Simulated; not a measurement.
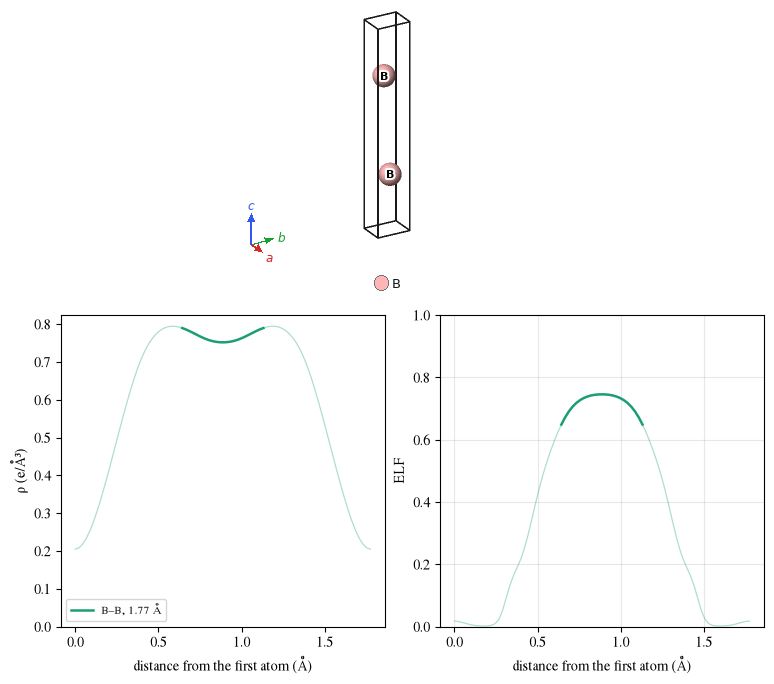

The picture shows: B. Valence pseudo-density and ELF along straight lines between neighbouring atoms. Thin, pale parts lie inside the atomic spheres. The structure is drawn too.

Space group P6₃/mmc; set up as B, hcp; a generated structure, not necessarily the stable one; changed on purpose from its base cell (volume × 1.12); computed pressure about −17 GPa in this cell.

Level of theory: DFT, r2SCAN, plane waves (500 eV) with PAW, scalar-relativistic.

Core electrons are frozen (PAW), and the valence fields are smoothed inside the atomic spheres.

Question: What can be read from the curves?

Answer: B–B (1.77 Å): ρ at the midpoint is about 0.75 e/Å³; the ELF peaks at about 0.75 between the atoms.

Time and hardware: the r2SCAN equation of state behind this (2 atoms in its input) needed 5.5 s (wall time) on one thread of Intel Xeon Platinum 8259CL (Skylake/Cascade Lake). The host was shared, so the time is rough. The program was a development build.
